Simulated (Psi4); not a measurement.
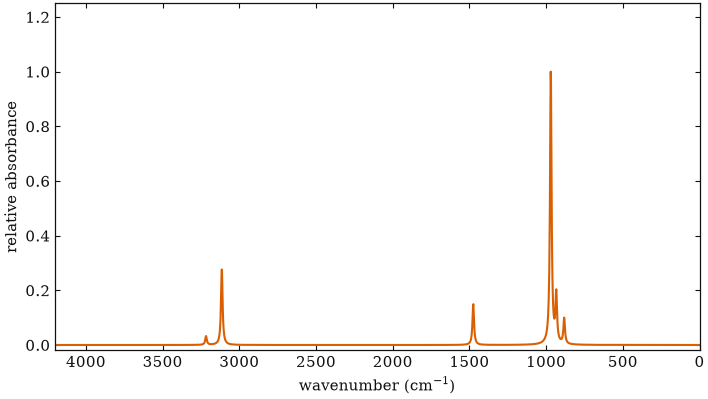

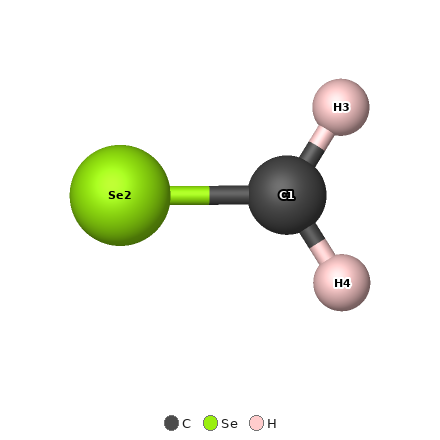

Infrared spectrum of CH₂Se, SMILES C=[Se]. Unscaled harmonic wavenumbers and double-harmonic intensities, B3LYP/6-31G(d,p) (dispersion D3(BJ)) in Psi4, at a geometry relaxed at this level, isolated molecule. Lorentzian lines of 12 cm⁻¹ full width. Close modes add up in the curve.

Question: Which lines are the most intense?

Answer: 969.7 cm⁻¹ (56.1 km/mol), 3114.2 cm⁻¹ (15.8 km/mol) and 934.0 cm⁻¹ (9.8 km/mol).

Question: List the modes.

Answer:
| cm⁻¹ | km/mol |
| --- | --- |
| 882.3 | 5.2 |
| 934.0 | 9.8 |
| 969.7 | 56.1 |
| 1475.1 | 8.4 |
| 3114.2 | 15.8 |
| 3217.0 | 1.8 |

Note: double-zeta basis.

The Psi4 run behind this (4 atoms in its input) needed 59 s on one thread of AMD EPYC 7B13 (Zen 3). The host was shared, so the time is rough.
